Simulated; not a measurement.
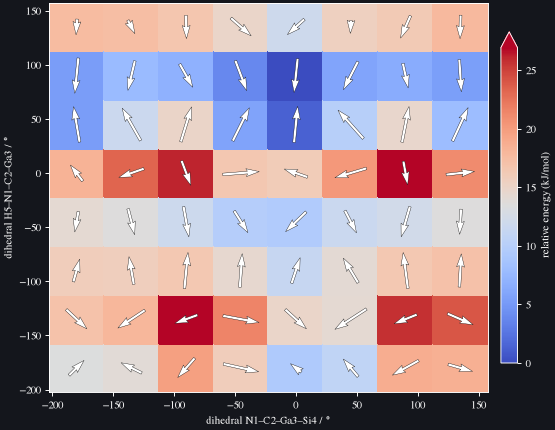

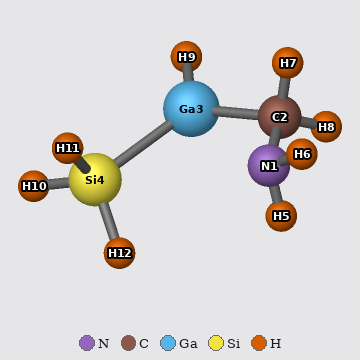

Energy landscape of CH₈GaNSi, SMILES N[CH2][GaH][SiH3]. 
- First axis: dihedral N1–C2–Ga3–Si4. Second axis: dihedral H5–N1–C2–Ga3.
- Nothing is relaxed (all other coordinates rigid).
- The scan uses an 8 × 8 grid.
- Points are written as (first, second).
- All energies are given in kJ/mol relative to the lowest grid point.
- Energies and slopes of some neighbouring points disagree (a jump in structure or state, or too coarse a mesh).
- The calculation used RKS PBE-D4/def2-SVP.

The picture shows one coloured cell a grid point, arrows along the force (downhill), their lengths compressed, one colour for all values above the top of the scale. The second picture is the structure at the lowest point.

> Describe this landscape.

The lowest grid point is at (0°, 90°). Some other grid points that lie below all their computed neighbours, which need not make them true minima: (−180°, 45°) (5.3 kJ/mol higher); (0°, −180°) (9.4 kJ/mol higher); (0°, −45°) (9.6 kJ/mol higher). The highest grid point, (−90°, −135°), lies 26.9 kJ/mol above the lowest.

Grid values (kJ/mol):

| dihedral H5–N1–C2–Ga3 ↓, dihedral N1–C2–Ga3–Si4 → | −180 | −135 | −90 | −45 | 0 | 45 | 90 | 135 |
| --- | --- | --- | --- | --- | --- | --- | --- | --- |
| 135 | 17.6 | 17.4 | 16.6 | 14.9 | 12.0 | 15.5 | 16.3 | 17.9 |
| 90 | 5.3 | 7.7 | 6.9 | 3.9 | 0.0 | 5.8 | 6.4 | 5.4 |
| 45 | 5.3 | 11.7 | 15.0 | 5.7 | 1.3 | 10.1 | 14.7 | 8.0 |
| 0 | 18.3 | 23.3 | 26.1 | 16.6 | 16.0 | 20.3 | 26.9 | 21.0 |
| −45 | 14.3 | 13.5 | 11.9 | 9.8 | 9.6 | 11.6 | 12.3 | 13.5 |
| −90 | 15.9 | 15.8 | 16.4 | 14.4 | 11.3 | 14.2 | 16.5 | 17.1 |
| −135 | 17.0 | 18.1 | 26.9 | 21.5 | 14.9 | 14.3 | 25.7 | 24.1 |
| −180 | 13.4 | 14.0 | 19.7 | 15.8 | 9.4 | 10.8 | 18.7 | 18.6 |

Each point was launched as `dft run input.yaml --threads 1 --pin off --max-ram 2560MiB --backend cpu --events-out ev --progress --plain --runs-dir out`. The whole map (64 points run) took 10 min on 1 thread of Arm Neoverse V2, with other jobs on the host.
